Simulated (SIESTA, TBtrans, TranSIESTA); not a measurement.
# Green-function transport: Sn chain with one H atom in line

Aim: the current through Sn chain with one H atom in line as the bias grows, with the potential solved under bias. The current runs along the third cell vector; the first and last atoms are layers of the leads.

Method: PBE, numerical atomic orbitals (SZP), PseudoDojo norm-conserving files converted to PSML; Green functions with half-infinite leads, in the first sound run; inputs show where later runs differ, in SIESTA 5.4.2, TranSIESTA 5.4.2 and TBtrans 5.4.2.

### Step 1. Starting point

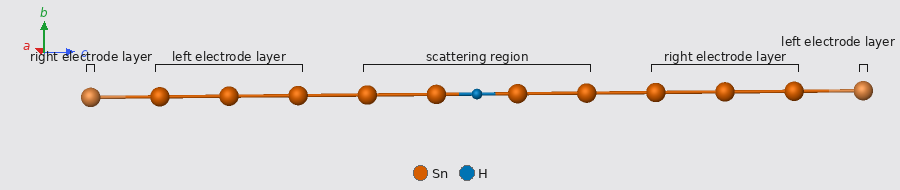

The starting structure, seen from the side, with the c axis across the page (tin orange, hydrogen blue). Some periodic images of atoms are drawn too.

The cell holds 11 atoms: 10 Sn and 1 H. Its edges and angles: a = 9.000 Å, b = 9.000 Å, c = 27.977 Å, α = 90.0°, β = 90.0°, γ = 90.0°. Regions: left electrode layer, 3 atoms (3 Sn); scattering region, 5 atoms (4 Sn and 1 H); right electrode layer, 3 atoms (3 Sn). Vacuum lies along a and b. The structure's axis is c.

Coordinates:

```cif
data_structure
_symmetry_space_group_name_H-M 'P 1'
_symmetry_Int_Tables_number 1
_cell_length_a 9.0000
_cell_length_b 9.0000
_cell_length_c 27.9768
_cell_angle_alpha 90.000
_cell_angle_beta 90.000
_cell_angle_gamma 90.000
_cell_volume 2266.12
loop_
_atom_site_label
_atom_site_type_symbol
_atom_site_fract_x
_atom_site_fract_y
_atom_site_fract_z
_atom_site_occupancy
Sn1 Sn 0.50000 0.50000 0.04915 1
Sn2 Sn 0.50000 0.50000 0.14744 1
Sn3 Sn 0.50000 0.50000 0.24574 1
Sn4 Sn 0.50000 0.50000 0.34404 1
Sn5 Sn 0.50000 0.50000 0.44233 1
H6 H 0.50000 0.50000 0.50000 1
Sn7 Sn 0.50000 0.50000 0.55767 1
Sn8 Sn 0.50000 0.50000 0.65596 1
Sn9 Sn 0.50000 0.50000 0.75426 1
Sn10 Sn 0.50000 0.50000 0.85256 1
Sn11 Sn 0.50000 0.50000 0.95085 1
```

### Step 2. One principal layer of the lead

First the electrode alone: a periodic run of one principal layer, saved for the self-energies. Its Fermi level is the reference for all that follows.

The input, ELEC.fdf:

```
SystemLabel ELEC
NumberOfAtoms 3
NumberOfSpecies 2
%block ChemicalSpeciesLabel
  1 50 Sn
  2 1 H
%endblock ChemicalSpeciesLabel
LatticeConstant 1.0 Ang
%block LatticeVectors
  9.000000 0.000000 0.000000
  0.000000 9.000000 0.000000
  0.000000 0.000000 8.250000
%endblock LatticeVectors
AtomicCoordinatesFormat Ang
%block AtomicCoordinatesAndAtomicSpecies
  4.500000 4.500000 1.375000 1
  4.500000 4.500000 4.125000 1
  4.500000 4.500000 6.875000 1
%endblock AtomicCoordinatesAndAtomicSpecies
XC.Functional GGA
XC.Authors PBE
PAO.BasisSize SZP
PAO.EnergyShift 0.01 Ry
PAO.SplitNorm 0.15
Mesh.Cutoff 250 Ry
ElectronicTemperature 300 K
Spin non-polarized
MaxSCFIterations 200
SCF.MustConverge true
SCF.DM.Tolerance 0.0001
SCF.H.Tolerance 0.001 eV
SCF.Mixer.Method Pulay
SCF.Mixer.Weight 0.1
SCF.Mixer.History 10
WriteMullikenPop 1
%block kgrid.MonkhorstPack
  1 0 0 0.0
  0 1 0 0.0
  0 0 38 0.0
%endblock kgrid.MonkhorstPack
Diag.ParallelOverK true
TS.HS.Save true
TS.DE.Save true
```

Started as:

```console
$ OMP_NUM_THREADS=1 mpirun -n 2 siesta ELEC.fdf > main.lead.out
```

What it wrote:

```text
[set-up: chosen lines alone; mixer, timer, moment and ruler lines and repeats of a warning are left out throughout]
                           *  WELCOME TO SIESTA  *
reinit: Reading from file ELEC.fdf
reinit: System Label: ELEC
Semicore shell(s) with 10 electrons included in the valence for Sn
%block PAO.Basis                 # Define Basis set
# WARNING: This information might be incomplete!
Sn                    4                    # Species label, number of l-shells
 n=5   0   1                         # n, l, Nzeta
   5.669
   1.000
 n=5   1   1                         # n, l, Nzeta
   7.445
   1.000
 n=4   2   1                         # n, l, Nzeta
   3.320
   1.000
 n=5   2   1                         # n, l, Nzeta
   7.445
   1.000
H                     1                    # Species label, number of l-shells
 n=1   0   1 P   1                   # n, l, Nzeta, Polarization, NzetaPol
   5.233
   1.000
%endblock PAO.Basis
siesta: System type = chain
initatomlists: Number of atoms, orbitals, and projectors:      3    42    54
redata: Spin configuration                          = none
redata: Mesh Cutoff                                 =   250.0000 Ry
redata: Max. number of SCF Iter                     =      200
Total number of electrons:    42.000000
siesta: k-grid: Number of k-points = 20
Attempting to read DM from file... Failed...
InitMesh: MESH = 90 x 90 x 80 = 648000
InitMesh: Mesh cutoff (required, used) =   250.000   259.881 Ry
[...]
iscf     Eharris(eV)        E_KS(eV)     FreeEng(eV)     dDmax    Ef(eV) dHmax(eV)
   scf:    1    -6427.275491    -6424.872574    -6424.879818  0.433724 -3.573909  3.132851
   scf:    2    -6424.950267    -6424.911683    -6424.918321  0.007176 -3.660600  2.740084
   scf:    3    -6425.129588    -6425.032947    -6425.039658  0.055709 -4.276295  0.024413
   scf:    4    -6425.032937    -6425.032942    -6425.039651  0.000081 -4.275552  0.029225
   scf:    5    -6425.032860    -6425.032903    -6425.039705  0.000743 -4.276739  0.005156
   scf:    6    -6425.032897    -6425.032900    -6425.039705  0.000069 -4.275926  0.001827
mix: Pulay -- inversion failed, > SVD [rank/size] 3 / 5
   scf:    7    -6425.032904    -6425.032902    -6425.039705  0.000026 -4.276282  0.001835
   scf:    8    -6425.032904    -6425.032903    -6425.039705  0.000007 -4.276349  0.001595
   scf:    9    -6425.032904    -6425.032904    -6425.039705  0.000008 -4.276396  0.001323
   scf:   10    -6425.032905    -6425.032904    -6425.039705  0.000007 -4.276438  0.001080
   scf:   11    -6425.032905    -6425.032905    -6425.039705  0.000006 -4.276474  0.000872
SCF Convergence by DM+H criterion
max |DM_out - DM_in|         :     0.0000057125
max |H_out - H_in|      (eV) :     0.0008724583
SCF cycle converged after 11 iterations
[...]
siesta: E_KS(eV) =            -6425.0329
[...]
Max    0.001688    constrained
[...]
siesta: Final energy (eV):
siesta:  Band Struct. =    -861.516785
siesta:       Kinetic =    3835.545603
siesta:       Hartree =    4121.937545
siesta:         Edftu =       0.000000
siesta:       Eso     =       0.000000
siesta:    Ext. field =       0.000000
siesta:         Exch. =   -1694.890512
siesta:         Corr. =    -100.284989
siesta:     Bulk bias =       0.000000
siesta:   Exch.-corr. =   -1795.175501
siesta:  Ion-electron =  -11920.681227
siesta:       Ion-ion =    -666.659324
siesta:       Ekinion =       0.000000
siesta: D3 dispersion =       0.000000
siesta:         Total =   -6425.032905
siesta:         Fermi =      -4.276474
[...]
WARNING: BASIS_ENTHALPY and BASIS_HARRIS_ENTHALPY files are deprecated. They will be removed in future releases.
[...]
Mulliken Atomic Populations:
Atom #   charge [q] valence [e]  Species
     1    -0.000006   14.000006  Sn
     2     0.000011   13.999989  Sn
     3    -0.000006   14.000006  Sn
--------------------
 Total     0.000000
[...]
Job completed
Job completed
```

It took 5 s on 2 MPI ranks of Arm Neoverse V2, shared host; peak memory 0.41 GiB.

Numbers from this step:

```
free energy                                    : -6425.0397 eV
Fermi energy                                   : -4.276 eV
orbitals                                       : 42
largest coupling past the next principal layer : 0 eV
```

SIESTA lists orbital radii in bohr. The longest on the lead's atoms, 7.45 bohr, is 3.94 Å, so two such orbitals overlap up to 7.88 Å; the nearest atoms of layers two apart are 11.00 Å apart. The projectors of the pseudopotentials let the Hamiltonian reach a little farther than the overlap.

The open system couples each principal layer to its neighbours alone. The stored Hamiltonian has no element past the next layer.

### Step 3. The junction at zero bias

This step: PBE, numerical atomic orbitals (SZP), PseudoDojo norm-conserving files converted to PSML; open system by non-equilibrium Green functions (TranSIESTA 5.4.2).

Now the junction itself. A periodic cycle gives a start, then the density is found from Green functions with open boundaries, summed on a complex contour that starts below the deepest valence shell.

The input, DEV.fdf:

```
SystemLabel DEV
NumberOfAtoms 11
NumberOfSpecies 2
%block ChemicalSpeciesLabel
  1 50 Sn
  2 1 H
%endblock ChemicalSpeciesLabel
LatticeConstant 1.0 Ang
%block LatticeVectors
  9.000000 0.000000 0.000000
  0.000000 9.000000 0.000000
  0.000000 0.000000 27.976800
%endblock LatticeVectors
AtomicCoordinatesFormat Ang
%block AtomicCoordinatesAndAtomicSpecies
  4.500000 4.500000 1.375000 1
  4.500000 4.500000 4.125000 1
  4.500000 4.500000 6.875000 1
  4.500000 4.500000 9.625000 1
  4.500000 4.500000 12.375000 1
  4.500000 4.500000 13.988400 2
  4.500000 4.500000 15.601800 1
  4.500000 4.500000 18.351800 1
  4.500000 4.500000 21.101800 1
  4.500000 4.500000 23.851800 1
  4.500000 4.500000 26.601800 1
%endblock AtomicCoordinatesAndAtomicSpecies
XC.Functional GGA
XC.Authors PBE
PAO.BasisSize SZP
PAO.EnergyShift 0.01 Ry
PAO.SplitNorm 0.15
Mesh.Cutoff 250 Ry
ElectronicTemperature 300 K
Spin non-polarized
MaxSCFIterations 200
SCF.MustConverge true
SCF.DM.Tolerance 0.002
SCF.H.Tolerance 0.03 eV
TS.SCF.DM.Tolerance 0.0001
TS.SCF.H.Tolerance 2.205e-04 Ry
SCF.Mixer.Method Pulay
SCF.Mixer.Weight 0.1
SCF.Mixer.History 10
WriteMullikenPop 1
%block kgrid.MonkhorstPack
  1 0 0 0.0
  0 1 0 0.0
  0 0 6 0.0
%endblock kgrid.MonkhorstPack
%block TS.Elecs
  Left
  Right
%endblock TS.Elecs
%block TS.Elec.Left
  HS ELEC.TSHS
  DM-init bulk
  chemical-potential Left
  semi-inf-direction -A3
  electrode-position 1
  bulk true
  Eta 0.0001 eV
  Out-of-core true
  tbt.Out-of-core false
%endblock TS.Elec.Left
%block TS.Elec.Right
  HS ELEC.TSHS
  DM-init bulk
  chemical-potential Right
  semi-inf-direction +A3
  electrode-position end -1
  bulk true
  Eta 0.0001 eV
  Out-of-core true
  tbt.Out-of-core false
%endblock TS.Elec.Right
%block TS.ChemPots
  Left
  Right
%endblock TS.ChemPots
%block TS.ChemPot.Left
  mu V/2
  contour.eq
    begin
      C-Left
      T-Left
    end
%endblock TS.ChemPot.Left
%block TS.Contour.C-Left
  part circle
  from -50.0 eV + V/2 to -10 kT + V/2
  points 25
  method g-legendre
%endblock TS.Contour.C-Left
%block TS.Contour.T-Left
  part tail
  from prev to inf
  points 10
  method g-fermi
%endblock TS.Contour.T-Left
%block TS.ChemPot.Right
  mu -V/2
  contour.eq
    begin
      C-Right
      T-Right
    end
%endblock TS.ChemPot.Right
%block TS.Contour.C-Right
  part circle
  from -50.0 eV - V/2 to -10 kT - V/2
  points 25
  method g-legendre
%endblock TS.Contour.C-Right
%block TS.Contour.T-Right
  part tail
  from prev to inf
  points 10
  method g-fermi
%endblock TS.Contour.T-Right
TS.Elecs.Neglect.Principal true
TS.Contours.Eq.Pole 2.5 eV
%block TS.Contours.nEq
  neq
%endblock TS.Contours.nEq
%block TS.Contour.nEq.neq
  part line
  from -|V|/2 - 5 kT to |V|/2 + 5 kT
  delta 0.02 eV
  method mid-rule
%endblock TS.Contour.nEq.neq
SaveElectrostaticPotential true
DM.UseSaveDM true
SolutionMethod transiesta
TS.Voltage 0 eV
TS.SCF.dQ.Converge false
TS.Contours.nEq.Eta 0.005 eV
```

Started as:

```console
$ OMP_NUM_THREADS=1 mpirun -n 2 siesta DEV.fdf > main.scf0.out
```

What it wrote:

```text
[set-up: chosen lines alone; mixer, timer, moment and ruler lines and repeats of a warning are left out throughout]
                           *  WELCOME TO SIESTA  *
reinit: Reading from file DEV.fdf
reinit: System Label: DEV
Semicore shell(s) with 10 electrons included in the valence for Sn
# WARNING: This information might be incomplete!
siesta: System type = chain
initatomlists: Number of atoms, orbitals, and projectors:     11   144   185
redata: Spin configuration                          = none
redata: Mesh Cutoff                                 =   250.0000 Ry
redata: Max. number of SCF Iter                     =      200
Total number of electrons:   141.000000
siesta: k-grid: Number of k-points = 4
ts: Voltage                                         =    0.0000 Volts
ts: Electronic temperature                          =  300.000000 K
ts: Solution method                                 =    BTD
ts:           >> Electrodes <<
ts: >> Left
ts:   Semi-infinite direction for electrode         = negative wrt. E3
ts:   Chemical shift                                =    0.000000 eV
ts:   Electronic temperature                        =  300.000000 K
ts:   Bulk H, S in electrode region                 =    T
ts: >> Right
ts:   Semi-infinite direction for electrode         = positive wrt. E3
ts:   Chemical shift                                =    0.000000 eV
ts:   Electronic temperature                        =  300.000000 K
ts:   Bulk H, S in electrode region                 =    T
ts:            >> Residual contour <<
ts:    Number of poles                              =   16
ts:          >> Equilibrium contour <<
 Left principal cell is perfect!
 Right principal cell is perfect!
Attempting to read DM, EDM from TSDE file... Failed...
Attempting to read DM from file... Failed...
transiesta: Initialization run using siesta
InitMesh: MESH = 90 x 90 x 270 = 2187000
InitMesh: Mesh cutoff (required, used) =   250.000   257.415 Ry
[...]
iscf     Eharris(eV)        E_KS(eV)     FreeEng(eV)     dDmax    Ef(eV) dHmax(eV)
   scf:    1   -21434.977501   -21429.326453   -21429.346416  0.495072 -3.550006  3.961303
   scf:    2   -21429.623986   -21429.501443   -21429.525972  0.023971 -3.652284  2.935455
   scf:    3   -21429.199605   -21429.527594   -21429.561148  0.051285 -3.783840  4.774540
   scf:    4   -21430.234683   -21429.973187   -21429.994413  0.089969 -4.257258  1.229209
   scf:    5   -21430.040583   -21430.033618   -21430.054894  0.027692 -4.309609  0.205869
   scf:    6   -21430.038250   -21430.036890   -21430.057924  0.005135 -4.332427  0.113881
   scf:    7   -21430.037071   -21430.037452   -21430.058595  0.004592 -4.343737  0.133178
   scf:    8   -21430.038027   -21430.037893   -21430.059223  0.003609 -4.338852  0.022878
   scf:    9   -21430.037882   -21430.037888   -21430.059205  0.000096 -4.339124  0.026732
SCF Convergence by DM+H criterion
max |DM_out - DM_in|         :     0.0000961013
max |H_out - H_in|      (eV) :     0.0267319098
SCF cycle converged after 9 iterations
[...]
*  WELCOME TO TRANSIESTA  *
[...]
transiesta: Initializing bulk DM in electrodes.
[...]
transiesta: Charge distribution, target =    141.00000
Total charge                  [Q]  :    140.98801
Device                        [D]  :     56.15722
Left                          [E1] :    41.12907
Left                 / device [C1] :     0.85086
Right                         [E2] :    41.12907
Right                / device [C2] :     0.85086
Other                         [O]  :      0.87093
Excess charge                [dQ]  : -1.19926E-02
ts-q:         D        E1        C1        E2        C2         dQ
ts-q:    56.159    41.129     0.848    41.129     0.848 -0.168E-01
[...]
iscf     Eharris(eV)        E_KS(eV)     FreeEng(eV)     dDmax    Ef(eV) dHmax(eV)
ts-scf:    1   -25452.103982   -25452.087648   -25452.087648  0.013264 -4.339124  0.129425
ts-q:    56.145    41.129     0.853    41.129     0.853 -0.204E-01
ts-scf:    2   -25452.181020   -25452.136275   -25452.136275  0.006607 -4.339124  0.155357
ts-q:    56.169    41.129     0.854    41.129     0.854  0.626E-02
ts-scf:    3   -25452.404410   -25452.269857   -25452.269857  0.002278 -4.339124  0.058885
ts-q:    56.157    41.129     0.854    41.129     0.854 -0.505E-02
ts-scf:    4   -25452.179849   -25452.225491   -25452.225491  0.001416 -4.339124  0.064231
ts-q:    56.160    41.129     0.856    41.129     0.856  0.870E-03
ts-scf:    5   -25452.355471   -25452.290307   -25452.290307  0.004433 -4.339124  0.021866
ts-q:    56.160    41.129     0.855    41.129     0.855 -0.133E-02
ts-scf:    6   -25452.251725   -25452.271121   -25452.271121  0.000594 -4.339124  0.011916
ts-q:    56.159    41.129     0.855    41.129     0.855 -0.263E-02
ts-scf:    7   -25452.258200   -25452.264721   -25452.264721  0.001019 -4.339124  0.004705
ts-q:    56.160    41.129     0.855    41.129     0.855 -0.776E-03
ts-scf:    8   -25452.287542   -25452.276055   -25452.276055  0.000395 -4.339124  0.006356
ts-q:    56.160    41.129     0.855    41.129     0.855 -0.182E-03
ts-scf:    9   -25452.282215   -25452.279110   -25452.279110  0.000159 -4.339124  0.009092
ts-q:    56.159    41.129     0.855    41.129     0.855 -0.151E-02
ts-scf:   10   -25452.261647   -25452.270438   -25452.270438  0.000249 -4.339124  0.001612
ts-q:    56.159    41.129     0.855    41.129     0.855 -0.193E-02
ts-scf:   11   -25452.264789   -25452.267632   -25452.267632  0.000063 -4.339124  0.000545
SCF Convergence by DM+H criterion
max |DM_out - DM_in|         :     0.0000633982
max |H_out - H_in|      (eV) :     0.0005445572
     Q(TS) - Q(dev)          :    -0.0019318479
SCF cycle converged after 11 iterations
[...]
siesta: E_KS(eV) =           -21430.0543
[...]
Max    3.798966    constrained
[...]
Max    3.798966    constrained
[...]
transiesta: Charge distribution, target =    141.00000
Total charge                  [Q]  :    140.99807
Device                        [D]  :     56.15923
Left                          [E1] :    41.12907
Left                 / device [C1] :     0.85489
Right                         [E2] :    41.12907
Right                / device [C2] :     0.85489
Other                         [O]  :      0.87093
Excess charge                [dQ]  : -1.93185E-03
[...]
siesta: Final energy (eV):
siesta:  Band Struct. =   -2899.885965
siesta:       Kinetic =   12798.716947
siesta:       Hartree =   13749.344135
siesta:         Edftu =       0.000000
siesta:       Eso     =       0.000000
siesta:    Ext. field =       0.000000
siesta:         Exch. =   -5658.774593
siesta:         Corr. =    -335.128993
siesta:     Bulk bias =       0.000000
siesta:   Exch.-corr. =   -5993.903586
siesta:  Ion-electron =  -39783.410741
siesta:       Ion-ion =   -2200.801023
siesta:       Ekinion =       0.000000
siesta: D3 dispersion =       0.000000
siesta:         Total =  -21430.054268
ts:         E-dN  =       0.000000
ts:     Band Stru =   -1178.391006
ts:       Kinetic =    5131.886656
ts:      Ion-elec =  -36138.793814
ts:         Total =  -25452.267632
siesta:         Fermi =      -4.339124
siesta: Atomic forces (eV/Ang):
siesta:      1    0.000000   -0.000000   -0.000598
siesta:      2    0.000000   -0.000000   -0.007375
siesta:      3   -0.000000    0.000000   -0.152352
siesta:      4    0.000000   -0.000000    0.325456
siesta:      5   -0.000000    0.000000   -3.798966
siesta:      6    0.000000   -0.000000    0.000000
siesta:      7    0.000000    0.000000    3.798966
siesta:      8   -0.000000   -0.000000   -0.325456
siesta:      9    0.000000   -0.000000    0.152352
siesta:     10    0.000000   -0.000000    0.007375
siesta:     11   -0.000000    0.000000    0.000598
siesta: ----------------------------------------
siesta:    Tot    0.000000   -0.000000    0.000000
[...]
WARNING: BASIS_ENTHALPY and BASIS_HARRIS_ENTHALPY files are deprecated. They will be removed in future releases.
[...]
Mulliken Atomic Populations:
Atom #   charge [q] valence [e]  Species
     1    -0.000006   14.000006  Sn
     2     0.000150   13.999850  Sn
     3     0.007879   13.992121  Sn
     4    -0.024472   14.024472  Sn
     5     0.379902   13.620098  Sn
     6    -0.724975    1.724975  H
     7     0.379902   13.620098  Sn
     8    -0.024472   14.024472  Sn
     9     0.007879   13.992121  Sn
    10     0.000150   13.999850  Sn
    11    -0.000006   14.000006  Sn
--------------------
 Total     0.001932
[...]
dhscf: Vacuum level (max, mean) =    0.044591    0.014244 eV
[...]
Job completed
Job completed
```

Run time: 24 s. Hardware: 2 MPI ranks; peak memory 0.68 GiB.

This step gave:

```yaml
orbitals: 144
excess_charge_of_the_open_region: -0.00193 e
```

The open region is not held to a fixed charge; it ends 0.0019 electron under neutrality, which is small. The largest force on an atom between the electrode layers and over 3 Å from them is 3.8 eV/Å, so this geometry lies far from its minimum at this level.

[end of part 1 of 5]

[Logs are printed without paths, hosts, clocks, repeated set-up lines and the standing remarks that a program may print on its own settings, such as how far it seeks lower states.]

[Hosts, paths, dates, database ids (printed as entryN), source tags and the programs' standing remarks are cut or masked in the printed files.]

[The hand estimate by Mott's formula is printed only where it lies within 25 % of the full integral.]
